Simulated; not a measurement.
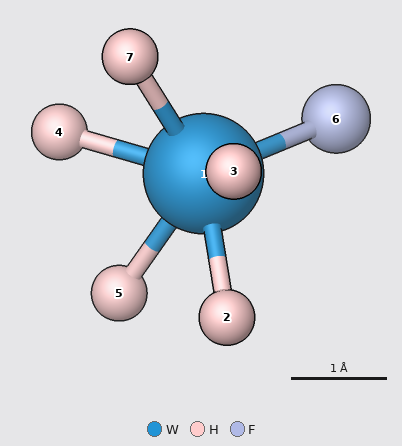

Figure 1. The input geometry (ball-and-stick view, seen at a tilt; atoms are numbered from 1 in the order of the input). Sticks mark near contacts.

**Run report: WH$_{5}$F, nudged elastic band**

WH$_{5}$F, computed with RKS B3LYP-D4/def2-TZVP.

It belongs to a series of runs on one base structure; here: band between the two ends. Figures and captions count atoms from 1; the log counts them from 0 in places.

### Output
```
Engine: dft, aarch64-unknown-linux-gnu
Functional definition: B3LYP
  parameter a0 = 0.2
  parameter ax = 0.72
  parameter ac = 0.81
  exchange = (1 - a0 - ax)*slater_x + ax*b88_x + a0*exact_x
  correlation = (1 - ac)*vwn_rpa_c + ac*lyp_c
769 factors; their error is unknown
mean field evaluation 1: about -4624.3288 eV, gradient 3.2e1 eV
mean field evaluation 2: about -4621.7357 eV, gradient 5.5e1 eV
mean field evaluation 4: about -4625.9672 eV, gradient 2.3e0 eV
mean field evaluation 8: about -4625.9796 eV, gradient 2.0e-1 eV
mean field evaluation 16: about -4625.9914 eV, gradient 4.4e-5 eV
mean field -4625.99137189 eV, -170.0020473073 hartree, gradient 4.4e-5 eV, S^2 0.000000; 0 other end points of the search recorded, 0 dependent functions left out
the calculation of the forces begins
reference -4625.99160698 eV, -170.0020559470 hartree; 14, 14 occupied and 87, 87 virtual orbitals, 769 factors
769 factors; their error is unknown
mean field evaluation 32: about -4625.9914 eV, gradient 1.5e-3 eV
mean field -4625.99135350 eV, -170.0020466315 hartree, gradient 1.7e-5 eV, S^2 0.000000; 0 other end points of the search recorded, 0 dependent functions left out
[... from here on the field's lines of each further geometry are left out, up to the last ...]
NEB iter   1: max|band force component| = 8.415e0 eV/Å  barrier→ = 4.6347 eV  barrier← = 4.6347 eV  Δτ_max = 0.1977 Å  (552 SCF iters)
NEB iter   2: max|band force component| = 2.332e0 eV/Å  barrier→ = 3.6002 eV  barrier← = 3.6002 eV  Δτ_max = 0.2000 Å  (397 SCF iters)
NEB iter   3: max|band force component| = 2.351e0 eV/Å  barrier→ = 3.1717 eV  barrier← = 3.1717 eV  Δτ_max = 0.1013 Å  (380 SCF iters)
NEB iter   4: max|band force component| = 1.253e0 eV/Å  barrier→ = 2.8002 eV  barrier← = 2.8002 eV  Δτ_max = 0.2000 Å  (362 SCF iters)
NEB iter   5: max|band force component| = 2.165e0 eV/Å  barrier→ = 2.4049 eV  barrier← = 2.4049 eV  Δτ_max = 0.1015 Å  (364 SCF iters)
NEB iter   6: max|band force component| = 1.810e0 eV/Å  barrier→ = 2.1411 eV  barrier← = 2.1411 eV  Δτ_max = 0.1021 Å  (343 SCF iters)
NEB iter   7: max|band force component| = 1.181e0 eV/Å  barrier→ = 1.8873 eV  barrier← = 1.8873 eV  Δτ_max = 0.2000 Å  (336 SCF iters)
NEB iter   8: max|band force component| = 1.215e0 eV/Å  barrier→ = 1.6898 eV  barrier← = 1.6898 eV  Δτ_max = 0.1018 Å  (341 SCF iters)
NEB iter   9: max|band force component| = 1.050e0 eV/Å  barrier→ = 1.6398 eV  barrier← = 1.6398 eV  Δτ_max = 0.1037 Å  (317 SCF iters)
NEB iter  10: max|band force component| = 6.911e-1 eV/Å  barrier→ = 1.5229 eV  barrier← = 1.5229 eV  Δτ_max = 0.0997 Å  (319 SCF iters)
NEB iter  11: max|band force component| = 5.803e-1 eV/Å  barrier→ = 1.4086 eV  barrier← = 1.4086 eV  Δτ_max = 0.1005 Å  (311 SCF iters)
NEB iter  12: max|band force component| = 4.689e-1 eV/Å  barrier→ = 1.3006 eV  barrier← = 1.3005 eV  CI = image 5  Δτ_max = 0.1016 Å  (299 SCF iters)
NEB iter  13: max|band force component| = 4.142e-1 eV/Å  barrier→ = 1.2690 eV  barrier← = 1.2690 eV  CI = image 5  Δτ_max = 0.0654 Å  (308 SCF iters)
NEB iter  14: max|band force component| = 1.737e-1 eV/Å  barrier→ = 1.2492 eV  barrier← = 1.2492 eV  CI = image 5  Δτ_max = 0.0631 Å  (307 SCF iters)
NEB iter  15: max|band force component| = 2.472e-1 eV/Å  barrier→ = 1.2355 eV  barrier← = 1.2355 eV  CI = image 5  Δτ_max = 0.0315 Å  (301 SCF iters)
NEB iter  16: max|band force component| = 7.792e-2 eV/Å  barrier→ = 1.2262 eV  barrier← = 1.2262 eV  CI = image 5  Δτ_max = 0.0315 Å  (302 SCF iters)
NEB iter  17: max|band force component| = 7.231e-2 eV/Å  barrier→ = 1.2203 eV  barrier← = 1.2203 eV  CI = image 5  Δτ_max = 0.0316 Å  (286 SCF iters)
NEB iter  18: max|band force component| = 5.532e-2 eV/Å  barrier→ = 1.2157 eV  barrier← = 1.2157 eV  CI = image 5  Δτ_max = 0.0315 Å  (296 SCF iters)
NEB iter  19: max|band force component| = 4.740e-2 eV/Å  barrier→ = 1.2123 eV  barrier← = 1.2123 eV  CI = image 5  Δτ_max = 0.0302 Å  (288 SCF iters)
NEB iter  20: max|band force component| = 3.734e-2 eV/Å  barrier→ = 1.2089 eV  barrier← = 1.2089 eV  CI = image 5  Δτ_max = 0.0314 Å  (287 SCF iters)
NEB iter  21: max|band force component| = 3.086e-2 eV/Å  barrier→ = 1.2059 eV  barrier← = 1.2059 eV  CI = image 5  Δτ_max = 0.0250 Å  (286 SCF iters)
NEB iter  22: max|band force component| = 1.690e-2 eV/Å  barrier→ = 1.2044 eV  barrier← = 1.2044 eV  CI = image 5  Δτ_max = 0.0155 Å  (278 SCF iters)
NEB iter  23: max|band force component| = 3.006e-2 eV/Å  barrier→ = 1.2038 eV  barrier← = 1.2038 eV  CI = image 5  Δτ_max = 0.0157 Å  (34 SCF iters)
NEB iter  24: max|band force component| = 1.644e-2 eV/Å  barrier→ = 1.2036 eV  barrier← = 1.2036 eV  CI = image 5  Δτ_max = 0.0162 Å  (507 SCF iters)
NEB iter  25: max|band force component| = 3.048e-2 eV/Å  barrier→ = 1.2035 eV  barrier← = 1.2035 eV  CI = image 5  Δτ_max = 0.0081 Å  (34 SCF iters)
the calculation of the forces begins
reference -4625.77838835 eV, -169.9942203066 hartree; 14, 14 occupied and 87, 87 virtual orbitals, 769 factors
769 factors; their error is unknown
mean field -4624.78937073 eV, -169.9578745796 hartree, gradient 2.8e-5 eV, S^2 0.000000; 1 other end points of the search recorded, 0 dependent functions left out
the calculation of the forces begins
reference -4624.78960664 eV, -169.9578832491 hartree; 14, 14 occupied and 87, 87 virtual orbitals, 769 factors
NEB iter  26: max|band force component| = 2.006e-2 eV/Å  barrier→ = 1.2034 eV  barrier← = 1.2034 eV  CI = image 5  Δτ_max = 0.0000 Å  (521 SCF iters)
```

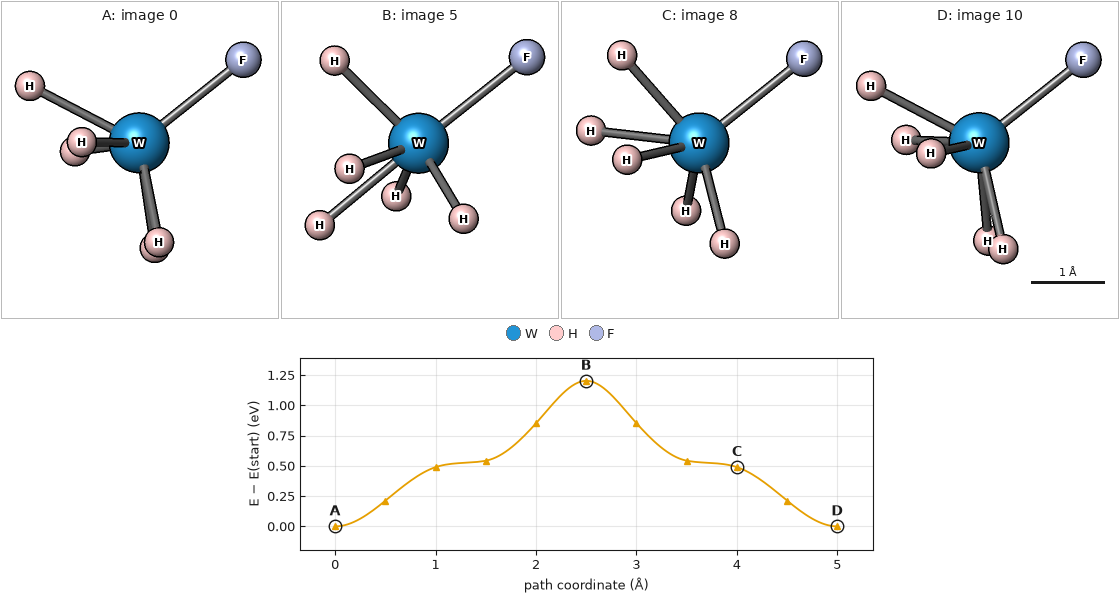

Figure 2. Images of the last band (counted from 0; ball-and-stick, seen at a tilt) above the energy along the path; the line is a cubic interpolation that uses the forces. The highest image is number 5, 1.203 eV above the start and 1.203 eV above the end (the climbing image); start and end have the same energy. The path is 5.00 Å long. The band converged in 26 iterations.

```
Total energy: -4624.96765397 eV, -169.9644263676 hartree
Atom 0 at     0.116082    -0.285717    -0.062844 Å, force    -0.005044    -0.003151     0.004695 eV/Å
Atom 1 at     0.157083     0.679360     1.292828 Å, force     0.006171    -0.000572    -0.000067 eV/Å
Atom 2 at     1.560627    -0.176069     0.794452 Å, force    -0.000174     0.001049     0.001293 eV/Å
Atom 3 at     0.205068     1.468988    -0.144337 Å, force    -0.001171     0.000667    -0.001956 eV/Å
Atom 4 at    -1.316985    -0.030377     0.782733 Å, force    -0.000800    -0.001261    -0.003464 eV/Å
Atom 5 at     0.020571    -2.181015    -0.148854 Å, force     0.000406     0.001218    -0.000116 eV/Å
Atom 6 at     0.157255     0.394827    -1.614278 Å, force     0.000612     0.002050    -0.000386 eV/Å
Dipole moment:    -0.002683    -0.053737    -0.096050 e Å
this run last wrote the band of iteration 26 to [file]; this run last wrote the band within `neb.f_tol` of iteration 24 to [file]
```

### The last band as extended XYZ (Å, eV, eV/Å)
```
7
Properties=species:S:1:pos:R:3:forces:R:3 image=0 energy=-4626.17080
W     0.0808   -0.2361    0.0808   -0.0065  -0.0189  -0.0065
H     0.4260    0.0487    1.7073   -0.0004   0.0005   0.0035
H     1.7073    0.0487    0.4260    0.0035   0.0005  -0.0004
H    -0.8175    0.8741   -0.8175    0.0002  -0.0006   0.0002
H    -1.1345    0.5591    0.9392   -0.0010  -0.0005   0.0004
F    -0.3016   -1.9837   -0.3016    0.0038   0.0197   0.0038
H     0.9392    0.5591   -1.1345    0.0004  -0.0005  -0.0010
7
Properties=species:S:1:pos:R:3:forces:R:3 image=1 energy=-4625.95835
W     0.1297   -0.2483    0.0523   -0.1176   0.0086   0.0611
H     0.3883    0.2934    1.6298    0.0917  -0.2901   0.1545
H     1.7519   -0.0772    0.5252   -0.0339   0.1494  -0.2195
H    -0.7257    1.0386   -0.6273   -0.1341  -0.1548  -0.2829
H    -1.1856    0.3431    0.8973   -0.0136   0.2688   0.0960
F    -0.3173   -1.9930   -0.2980    0.0273   0.0054  -0.0169
H     0.8585    0.5134   -1.2796    0.1803   0.0127   0.2076
7
Properties=species:S:1:pos:R:3:forces:R:3 image=2 energy=-4625.68108
W     0.2098   -0.2560    0.0084   -0.0432  -0.0063   0.0222
H     0.3513    0.5122    1.5103    0.0264  -0.0922   0.0775
H     1.7845   -0.1924    0.6549    0.0165   0.0480  -0.0942
H    -0.6305    1.1503   -0.4206   -0.0930  -0.0556  -0.1026
H    -1.1618    0.1664    0.8499   -0.0089   0.0997   0.0423
F    -0.3590   -1.9963   -0.2598   -0.0048   0.0011  -0.0099
H     0.7055    0.4857   -1.4434    0.1070   0.0053   0.0648
7
Properties=species:S:1:pos:R:3:forces:R:3 image=3 energy=-4625.62765
W     0.2817   -0.2522   -0.0328    0.0197   0.0010   0.0083
H     0.3192    0.6854    1.3647    0.0327   0.0111   0.0172
H     1.7612   -0.2792    0.8084    0.0331  -0.0152  -0.0068
H    -0.4634    1.2488   -0.2398   -0.1378  -0.0633  -0.0341
H    -1.1393   -0.0002    0.7875    0.0252   0.0167   0.0132
F    -0.3601   -1.9943   -0.2221   -0.0530   0.0387  -0.0143
H     0.5003    0.4616   -1.5662    0.0801   0.0111   0.0165
7
Properties=species:S:1:pos:R:3:forces:R:3 image=4 energy=-4625.31803
W     0.2485   -0.2732   -0.0552    0.2669   0.0211   0.0198
H     0.2216    0.6833    1.3125    0.1132   0.0272   0.0391
H     1.6794   -0.2171    0.8292    0.2320  -0.0531   0.0701
H    -0.1314    1.4009   -0.1689   -0.6859  -0.1337  -0.0532
H    -1.2073   -0.0335    0.7504    0.2049  -0.0296  -0.0644
F    -0.2100   -2.0963   -0.1545   -0.4032   0.1641  -0.0120
H     0.2989    0.4058   -1.6139    0.2722   0.0040   0.0007
7
Properties=species:S:1:pos:R:3:forces:R:3 image=5 energy=-4624.96742
W     0.1161   -0.2857   -0.0628   -0.0050  -0.0032   0.0047
H     0.1571    0.6794    1.2928    0.0062  -0.0006  -0.0001
H     1.5606   -0.1761    0.7945   -0.0002   0.0010   0.0013
H     0.2051    1.4690   -0.1443   -0.0012   0.0007  -0.0020
H    -1.3170   -0.0304    0.7827   -0.0008  -0.0013  -0.0035
F     0.0206   -2.1810   -0.1489    0.0004   0.0012  -0.0001
H     0.1573    0.3948   -1.6143    0.0006   0.0021  -0.0004
7
Properties=species:S:1:pos:R:3:forces:R:3 image=6 energy=-4625.31790
W    -0.0318   -0.2514   -0.0535   -0.2594   0.0567   0.0424
H     0.1686    0.6804    1.3170   -0.1042   0.0404   0.0403
H     1.4637   -0.2330    0.7145   -0.2118   0.0006  -0.0613
H     0.5858    1.3503   -0.1686    0.6549  -0.2326  -0.0774
H    -1.4154    0.0052    0.8697   -0.2374  -0.0186   0.0731
F     0.1520   -2.1212   -0.1719    0.4238   0.1058  -0.0232
H    -0.0232    0.4395   -1.6075   -0.2660   0.0478   0.0061
7
Properties=species:S:1:pos:R:3:forces:R:3 image=7 energy=-4625.62755
W    -0.0866   -0.2151   -0.0104   -0.0136   0.0079   0.0191
H     0.2323    0.6969    1.3681   -0.0305   0.0167   0.0206
H     1.4438   -0.2609    0.6314   -0.0211   0.0179   0.0147
H     0.9142    1.1082   -0.3243    0.1143  -0.0898  -0.0550
H    -1.4300    0.0468    1.0013   -0.0362  -0.0085  -0.0024
F     0.1658   -2.0488   -0.2493    0.0584   0.0269  -0.0220
H    -0.3398    0.5429   -1.5170   -0.0713   0.0289   0.0250
7
Properties=species:S:1:pos:R:3:forces:R:3 image=8 energy=-4625.68085
W    -0.0323   -0.2255    0.0347    0.0425  -0.0138   0.0185
H     0.3421    0.5141    1.5107   -0.0306  -0.0847   0.0836
H     1.5477   -0.1753    0.5536    0.0416   0.0920   0.0361
H     1.0169    0.9425   -0.6003    0.0512  -0.0730  -0.1205
H    -1.3681    0.2055    0.9999   -0.0240   0.0524  -0.0905
F     0.0215   -2.0444   -0.3006    0.0035  -0.0034  -0.0119
H    -0.6280    0.6531   -1.2983   -0.0841   0.0305   0.0847
7
Properties=species:S:1:pos:R:3:forces:R:3 image=9 energy=-4625.95745
W     0.0391   -0.2346    0.0658    0.1270  -0.0287   0.0274
H     0.4078    0.2930    1.6260   -0.1233  -0.2573   0.1873
H     1.6526   -0.0860    0.4761    0.1176   0.2488   0.0765
H     1.0012    0.7764   -0.8837   -0.0035  -0.1742  -0.3036
H    -1.2597    0.3790    0.9719    0.0115   0.1422  -0.2271
F    -0.1566   -2.0179   -0.3191   -0.0281   0.0129  -0.0093
H    -0.7848    0.7601   -1.0373   -0.1012   0.0562   0.2488
7
Properties=species:S:1:pos:R:3:forces:R:3 image=10 energy=-4626.17079
W     0.0811   -0.2365    0.0808    0.0014   0.0114   0.0019
H     0.4250    0.0490    1.7076    0.0002  -0.0020   0.0014
H     1.7074    0.0494    0.4265    0.0014  -0.0008  -0.0006
H     0.9391    0.5612   -1.1332    0.0010  -0.0048  -0.0028
H    -1.1343    0.5590    0.9390   -0.0034  -0.0035  -0.0008
F    -0.3004   -1.9835   -0.3023    0.0004  -0.0034   0.0002
H    -0.8183    0.8715   -0.8187   -0.0010   0.0031   0.0007
```

This output came from the following input.

### The input
```yaml
crystal:
  periodic: [false, false, false]
  atoms:
    - { symbol: W, position_ang: [0.080831, -0.236065, 0.080831] }
    - { symbol: H, position_ang: [0.426024, 0.048732, 1.707275] }
    - { symbol: H, position_ang: [1.707275, 0.048732, 0.426024] }
    - { symbol: H, position_ang: [-0.81753, 0.874107, -0.81753] }
    - { symbol: H, position_ang: [-1.13453, 0.559107, 0.939242] }
    - { symbol: F, position_ang: [-0.301612, -1.983723, -0.301612] }
    - { symbol: H, position_ang: [0.939242, 0.559107, -1.13453] }
basis:
  gaussian: { orbitals: def2-TZVP }
hamiltonian:
  xc: b3lyp
  dispersion: d4
neb:
  order_check: false
  images: 9
  f_tol: 0.03
  max_iterations: 60
  final_atoms:
    - { symbol: W, position_ang: [0.08108701, -0.23651297, 0.08083562] }
    - { symbol: H, position_ang: [0.42503924, 0.0490062, 1.70761088] }
    - { symbol: H, position_ang: [1.70744328, 0.04935624, 0.42650965] }
    - { symbol: H, position_ang: [0.93912173, 0.56115868, -1.13318802] }
    - { symbol: H, position_ang: [-1.13428191, 0.55896537, 0.93897518] }
    - { symbol: F, position_ang: [-0.3004195, -1.98350567, -0.30229898] }
    - { symbol: H, position_ang: [-0.81828984, 0.87152914, -0.81874434] }
  initial_path:
    images:
      - { positions_ang: [[0.080831, -0.236065, 0.080831], [0.426024, 0.048732, 1.707275], [1.707275, 0.048732, 0.426024], [-0.81753, 0.874107, -0.81753], [-1.13453, 0.559107, 0.939242], [-0.301612, -1.983723, -0.301612], [0.939242, 0.559107, -1.13453]] }
      - { positions_ang: [[0.06466, -0.18891914, 0.06466], [0.53137395, 0.03960178, 1.69919475], [1.69919475, 0.03960178, 0.53137395], [-0.65447744, 1.04321787, -0.65447744], [-1.25162851, 0.44676982, 0.75138909], [-0.24081185, -1.95704491, -0.24081185], [0.75138909, 0.44676982, -1.25162851]] }
      - { positions_ang: [[0.048489, -0.14177328, 0.048489], [0.63672391, 0.03047155, 1.69111451], [1.69111451, 0.03047155, 0.63672391], [-0.49142488, 1.21232875, -0.49142488], [-1.36872702, 0.33443263, 0.56353618], [-0.1800117, -1.93036683, -0.1800117], [0.56353618, 0.33443263, -1.36872702]] }
      - { positions_ang: [[0.032318, -0.09462743, 0.032318], [0.74207386, 0.02134133, 1.68303426], [1.68303426, 0.02134133, 0.74207386], [-0.32837233, 1.38143962, -0.32837233], [-1.48582552, 0.22209545, 0.37568328], [-0.11921155, -1.90368874, -0.11921155], [0.37568328, 0.22209545, -1.48582552]] }
      - { positions_ang: [[0.016147, -0.04748157, 0.016147], [0.84742382, 0.0122111, 1.67495402], [1.67495402, 0.0122111, 0.84742382], [-0.16531977, 1.55055049, -0.16531977], [-1.60292403, 0.10975826, 0.18783037], [-0.0584114, -1.87701065, -0.0584114], [0.18783037, 0.10975826, -1.60292403]] }
      - { positions_ang: [[-2.4e-05, -0.00033571, -2.4e-05], [0.95277377, 0.00308088, 1.66687377], [1.66687377, 0.00308088, 0.95277377], [-0.00226721, 1.71966136, -0.00226721], [-1.72002254, -0.00257892, -2.254e-05], [0.00238875, -1.85033257, 0.00238875], [-2.254e-05, -0.00257892, -1.72002254]] }
      - { positions_ang: [[0.0161982, -0.04757116, 0.01614792], [0.84722686, 0.01226594, 1.67502119], [1.67498767, 0.01233595, 0.84752095], [0.18601058, 1.48796083, -0.22845137], [-1.60287441, 0.10972994, 0.18777701], [-0.0581729, -1.87696719, -0.0585488], [-0.163676, 0.17224269, -1.5397669]] }
      - { positions_ang: [[0.0324204, -0.09480662, 0.03231985], [0.74167996, 0.02145101, 1.68316861], [1.68310157, 0.02159102, 0.74226812], [0.37428837, 1.25626029, -0.45463553], [-1.48572629, 0.2220388, 0.37557655], [-0.11873455, -1.90360181, -0.11948634], [-0.32732946, 0.3470643, -1.35951126]] }
      - { positions_ang: [[0.0486426, -0.14204207, 0.04849177], [0.63613305, 0.03063607, 1.69131604], [1.69121547, 0.0308461, 0.6370153], [0.56256616, 1.02455975, -0.68081969], [-1.36857816, 0.33434766, 0.56337609], [-0.1792962, -1.93023643, -0.18042389], [-0.49098292, 0.52188592, -1.17925562]] }
      - { positions_ang: [[0.06486481, -0.18927752, 0.06466369], [0.53058615, 0.03982114, 1.69946346], [1.69932937, 0.04010117, 0.53176248], [0.75084394, 0.79285922, -0.90700385], [-1.25143004, 0.44665651, 0.75117564], [-0.23985785, -1.95687105, -0.24136144], [-0.65463638, 0.69670753, -0.99899998]] }
      - { positions_ang: [[0.08108701, -0.23651297, 0.08083562], [0.42503924, 0.0490062, 1.70761088], [1.70744328, 0.04935624, 0.42650965], [0.93912173, 0.56115868, -1.13318802], [-1.13428191, 0.55896537, 0.93897518], [-0.3004195, -1.98350567, -0.30229898], [-0.81828984, 0.87152914, -0.81874434]] }
```

Launched with:
```bash
dft run input.yaml --threads 4 --pin off --max-ram 5120MiB --backend cpu --events-out ev --progress --plain --runs-dir out
```

### Key numbers

- outcome: converged
- highest image above the start: 1.203 eV
- highest image above the end: 1.203 eV
- hardware: 4 threads of Arm Neoverse V1, 24 GiB of memory available, shared host
- wall time: 3.5 min (CPU time 13 min)
- peak memory: 0.21 GiB

Whether the highest image is a saddle point, and of what order, was not checked.
